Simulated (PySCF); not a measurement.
**Run report: C$_{2}$H$_{8}$BN, saddle-point search**

- system: C$_{2}$H$_{8}$BN, SMILES CBNC
- method: B3LYP-D3(BJ)/def2-SVP saddle search from the GFN2-xTB point and Hessian, gas phase (PySCF 2.14.0)

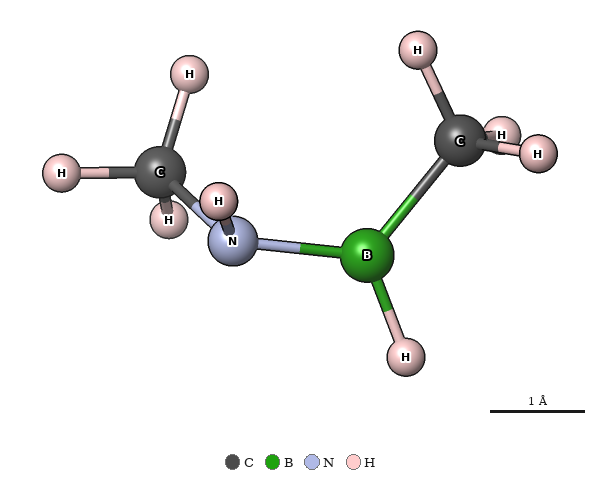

*The starting structure (ball-and-stick view, seen at a tilt).*

Bond lengths as drawn: B–C 1.58 Å, B–H 1.18 Å, B–N 1.47 Å, C–H 1.09 to 1.10 Å, C–N 1.46 Å and H–N 1.02 Å.

## Key numbers

| quantity | value |
| --- | --- |
| outcome | converged |
| total energy | −160.522700 hartree |
| hardware | 1 CPU thread, shared host |
| wall time | 55 s |
| peak memory | 0.51 GiB |

## Input
```
{"job": {"xc": "B3LYP", "basis": "def2-SVP", "kind": "refine"}, "charge": 0, "multiplicity": 1}
C      1.861085    -0.315738     0.322833
B      0.535474    -0.065116    -0.501666
N     -0.558205     0.780038    -0.015147
C     -0.266799     2.192257     0.190021
H      2.041621    -1.383190     0.443218
H      2.718651     0.066546    -0.230648
H      1.874783     0.140434     1.310531
H      0.410346    -0.569496    -1.557015
H     -0.939635     0.401772     0.846778
H      0.516241     2.385819     0.939143
H     -1.177337     2.706138     0.500338
H      0.061693     2.616127    -0.758365
```

The first line tells a small driver script what to run in PySCF; the rest is the geometry in Å.

Run as:
```bash
OMP_NUM_THREADS=1 python <driver script> task.json out
```

## The program's output
```
step      E/eV     max force
  0     -4367.98683   1.1298
  1     -4368.04293   0.1853
  2     -4368.04492   0.0383
  3     -4368.04511   0.0266
  4     -4368.04489   0.0411
  5     -4368.04506   0.0424
  6     -4368.04515   0.0149
```

## Trajectory as extended XYZ (Å, eV, eV/Å), 7 frames, from step=0 to step=6
```
12
Properties=species:S:1:pos:R:3:forces:R:3 step=0 energy=-4367.98683
C     1.8611   -0.3157    0.3228   -0.6330   0.1480  -0.1220
B     0.5355   -0.0651   -0.5017    0.2780   0.3800   1.0270
N    -0.5582    0.7800   -0.0151   -0.3050  -0.0950  -0.2150
C    -0.2668    2.1923    0.1900    0.0460  -0.5070  -0.0170
H     2.0416   -1.3832    0.4432    0.1150  -0.5590  -0.0450
H     2.7187    0.0665   -0.2306    0.4350   0.1390  -0.3660
H     1.8748    0.1404    1.3105   -0.0370   0.2350   0.4230
H     0.4103   -0.5695   -1.5570    0.0260  -0.4240  -0.9110
H    -0.9396    0.4018    0.8468   -0.0430  -0.1810   0.2640
H     0.5162    2.3858    0.9391    0.2530   0.1910   0.2010
H    -1.1773    2.7061    0.5003   -0.2390   0.3070   0.0660
H     0.0617    2.6161   -0.7584    0.1020   0.3660  -0.3030
12
Properties=species:S:1:pos:R:3:forces:R:3 step=1 energy=-4368.04293
C     1.8405   -0.2935    0.3429    0.0960  -0.0820   0.1050
B     0.5198   -0.0736   -0.4763   -0.0530  -0.0130  -0.1720
N    -0.6072    0.7676   -0.0378    0.0840  -0.0580   0.0190
C    -0.2498    2.1697    0.1845   -0.0310   0.1820   0.0160
H     2.0703   -1.3757    0.4160   -0.0370   0.0940  -0.0320
H     2.6920    0.1291   -0.2295   -0.0660  -0.0180   0.0050
H     1.8555    0.1428    1.3545    0.0000   0.0090  -0.0100
H     0.4485   -0.6147   -1.5704   -0.0120   0.0390   0.0900
H    -0.9976    0.3866    0.8281    0.0110   0.0100   0.0020
H     0.5938    2.3432    0.8927   -0.0830  -0.0320  -0.0550
H    -1.1228    2.7353    0.5609    0.1090  -0.0920  -0.0460
H     0.0350    2.6387   -0.7755   -0.0170  -0.0410   0.0780
12
Properties=species:S:1:pos:R:3:forces:R:3 step=2 energy=-4368.04492
C     1.8425   -0.2959    0.3407    0.0210  -0.0320  -0.0010
B     0.5190   -0.0768   -0.4787    0.0070  -0.0150   0.0010
N    -0.5984    0.7702   -0.0350   -0.0010   0.0120  -0.0160
C    -0.2495    2.1753    0.1867   -0.0080  -0.0290  -0.0070
H     2.0767   -1.3753    0.4048   -0.0060   0.0340  -0.0090
H     2.6851    0.1357   -0.2367   -0.0220  -0.0100   0.0080
H     1.8577    0.1392    1.3524    0.0020   0.0090  -0.0020
H     0.4328   -0.6294   -1.5613    0.0060   0.0080   0.0100
H    -0.9869    0.3895    0.8316   -0.0010  -0.0020  -0.0010
H     0.5686    2.3507    0.9167    0.0280   0.0060   0.0250
H    -1.1319    2.7345    0.5327   -0.0270   0.0220   0.0160
H     0.0622    2.6379   -0.7638    0.0020  -0.0010  -0.0230
12
Properties=species:S:1:pos:R:3:forces:R:3 step=3 energy=-4368.04511
C     1.8434   -0.2960    0.3413   -0.0080   0.0250   0.0040
B     0.5220   -0.0747   -0.4804   -0.0010  -0.0040  -0.0060
N    -0.5977    0.7705   -0.0385    0.0010  -0.0040  -0.0020
C    -0.2517    2.1752    0.1883    0.0040   0.0070  -0.0050
H     2.0654   -1.3754    0.4182    0.0040  -0.0260  -0.0030
H     2.6893    0.1185   -0.2417    0.0040   0.0000  -0.0080
H     1.8641    0.1516    1.3471   -0.0020   0.0050   0.0070
H     0.4397   -0.6244   -1.5646    0.0020   0.0010   0.0080
H    -0.9872    0.3863    0.8263   -0.0020   0.0000  -0.0010
H     0.5712    2.3500    0.9149    0.0000   0.0000   0.0000
H    -1.1338    2.7320    0.5423   -0.0010  -0.0010   0.0020
H     0.0533    2.6420   -0.7634   -0.0020  -0.0030   0.0050
12
Properties=species:S:1:pos:R:3:forces:R:3 step=4 energy=-4368.04489
C     1.8409   -0.2930    0.3461    0.0110  -0.0280  -0.0280
B     0.5253   -0.0713   -0.4857    0.0050  -0.0130   0.0380
N    -0.5976    0.7697   -0.0446   -0.0080   0.0270  -0.0100
C    -0.2512    2.1748    0.1865   -0.0010  -0.0230  -0.0150
H     2.0526   -1.3758    0.4304   -0.0040   0.0270   0.0000
H     2.6938    0.1089   -0.2361   -0.0020  -0.0040   0.0100
H     1.8587    0.1603    1.3497   -0.0020   0.0000  -0.0040
H     0.4502   -0.6199   -1.5702    0.0020   0.0060  -0.0050
H    -0.9860    0.3836    0.8197    0.0050  -0.0020   0.0020
H     0.5914    2.3437    0.8919   -0.0100   0.0090  -0.0010
H    -1.1256    2.7230    0.5714    0.0030   0.0020  -0.0030
H     0.0253    2.6517   -0.7691    0.0000  -0.0020   0.0170
12
Properties=species:S:1:pos:R:3:forces:R:3 step=5 energy=-4368.04506
C     1.8478   -0.2946    0.3409    0.0370   0.0120   0.0170
B     0.5303   -0.0680   -0.4839   -0.0130   0.0030  -0.0400
N    -0.5947    0.7720   -0.0448    0.0140  -0.0190   0.0110
C    -0.2581    2.1771    0.1909   -0.0050   0.0210   0.0040
H     2.0353   -1.3801    0.4463   -0.0100   0.0200   0.0020
H     2.7081    0.0742   -0.2527   -0.0220  -0.0060   0.0120
H     1.8808    0.1771    1.3360    0.0010  -0.0120  -0.0110
H     0.4539   -0.6151   -1.5699   -0.0050  -0.0050   0.0090
H    -0.9870    0.3811    0.8158   -0.0050   0.0010  -0.0030
H     0.5712    2.3536    0.9098    0.0030  -0.0060   0.0030
H    -1.1412    2.7223    0.5610    0.0050  -0.0030  -0.0050
H     0.0315    2.6559   -0.7594    0.0000  -0.0040   0.0020
12
Properties=species:S:1:pos:R:3:forces:R:3 step=6 energy=-4368.04515
C     1.8469   -0.2937    0.3400   -0.0050   0.0020  -0.0060
B     0.5285   -0.0678   -0.4853    0.0000  -0.0050   0.0140
N    -0.5954    0.7697   -0.0396   -0.0070   0.0020  -0.0060
C    -0.2571    2.1758    0.1906    0.0010  -0.0020   0.0060
H     2.0385   -1.3781    0.4408    0.0000  -0.0060   0.0000
H     2.7044    0.0822   -0.2512    0.0070   0.0020  -0.0040
H     1.8771    0.1729    1.3369   -0.0020   0.0020   0.0040
H     0.4504   -0.6127   -1.5717    0.0020   0.0030  -0.0020
H    -0.9828    0.3814    0.8243    0.0040  -0.0010   0.0000
H     0.5672    2.3527    0.9152   -0.0010   0.0000  -0.0020
H    -1.1415    2.7255    0.5501    0.0000   0.0010   0.0000
H     0.0418    2.6476   -0.7600    0.0010   0.0020  -0.0050
```

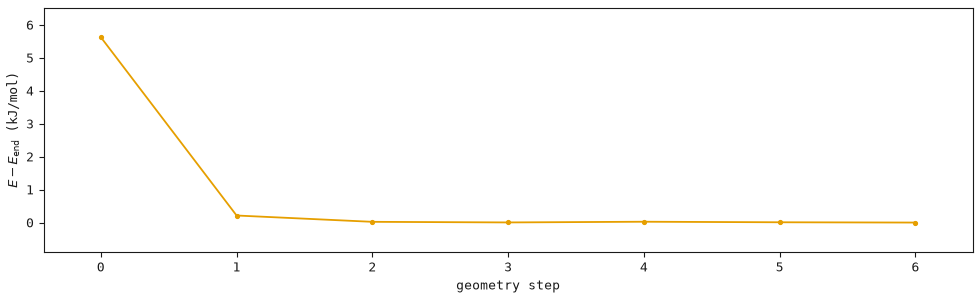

*Progress of the saddle-point search, step by step (steps are counted from 0).*

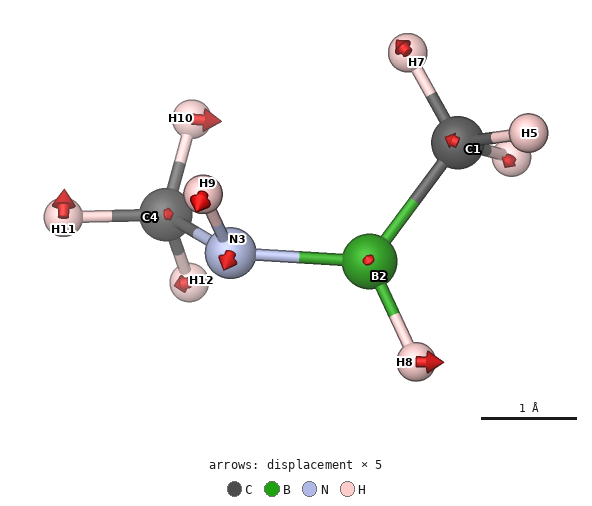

*The starting structure with the displacements as red arrows, magnified 5 times (ball-and-stick view, seen at a tilt). The two geometries are laid on each other by the best rigid fit.*

H10 moves most after the best rigid fit: 0.065 Å. By element the largest moves are H 0.065 Å, N 0.046 Å, C 0.031 Å, B 0.018 Å. Distances before and after: B2–H8 1.176 → 1.218 Å, C1–H5 1.089 → 1.106 Å, C1–H7 1.088 → 1.101 Å, C4–H10 1.101 → 1.112 Å. Among the angles that change: B2–N3–C4 117.2° → 114.7°, C1–B2–H8 119.3° → 117.3°. The energy falls by 5.63 kJ/mol in 6 geometry steps. Largest force component: 1 eV/Å at the start, 0.014 eV/Å at the end. (Atoms are counted from 1 in the order of the input.)

Hardware used: one thread of AMD EPYC 7571. The machine was shared with other jobs.
